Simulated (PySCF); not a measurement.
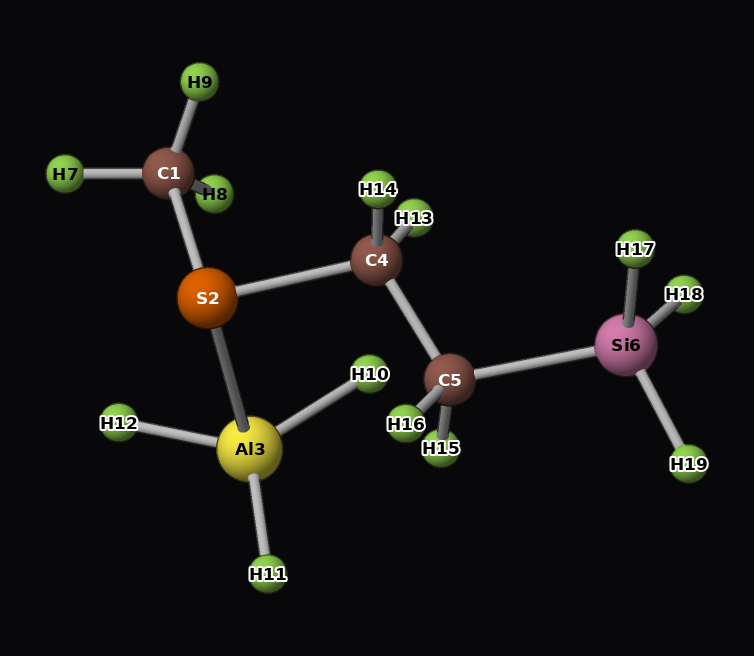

The questions are on Mulliken charges. The geometry was computed by an optimisation with GFN2-xTB. No frequency run is at hand to confirm it as a minimum. Properties computed with PBE0/pcSseg-1, gas phase (PySCF 2.14.0).

### Which atom carries the highest charge (most positive or least negative)?

Al3 (0.58 e).

### And the lowest?

C5 (−0.54 e).

Give the Mulliken charges atom by atom.

```csv
atom,value (e)
C1,−0.37
S2,−0.06
Al3,0.58
C4,−0.35
C5,−0.54
Si6,0.51
H7,0.18
H8,0.19
H9,0.16
H10,−0.26
H11,−0.25
H12,−0.25
H13,0.18
H14,0.17
H15,0.20
H16,0.16
H17,−0.09
H18,−0.07
H19,−0.07
```

Mulliken values depend strongly on the basis set and can even reverse the polarity of a bond. The geometry is semi-empirical. Around Al, Si such bond lengths and angles can be off by a tenth of an ångström or more and by several degrees, and values that hang on the shape move with them.

Run time: the PBE0/pcSseg-1 NMR shielding run behind this (19 atoms in its input) took 31 s of wall time on one thread (processor not recorded).
